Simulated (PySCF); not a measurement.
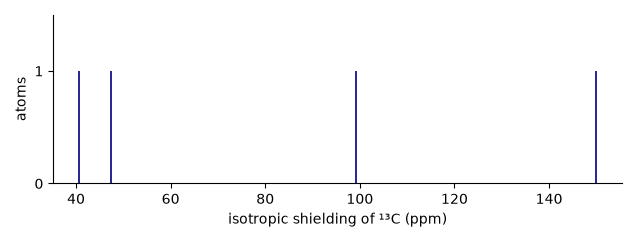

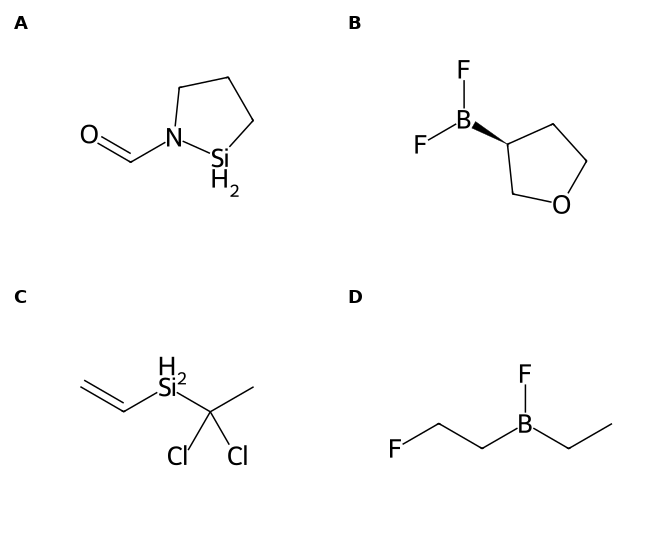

The sticks are computed shieldings of one of the molecules, for one fixed geometry (GFN2-xTB) with near-equal lines merged to their mean. Low shielding means a high chemical shift. Method: GIAO PBE0/pcSseg-1 NMR shielding, non-relativistic, gas phase (PySCF 2.14.0).

Which molecule gives this pattern?

Answer. C, `C=C[SiH2]C(C)(Cl)Cl`. Its 4 C atoms give lines at 40.6, 47.5, 99.2, 149.9 ppm.

The geometry is semi-empirical. Around B, Si such bond lengths and angles can be off by a tenth of an ångström or more and by several degrees, and values that hang on the shape move with them.

Cost: 4 timed runs behind this (PBE0/pcSseg-1 NMR shielding; inputs of 15 to 16 atoms) took 16 to 26 s of wall time each, on one thread of Arm Neoverse V1 or Arm Neoverse V2. The hosts were shared with other jobs.
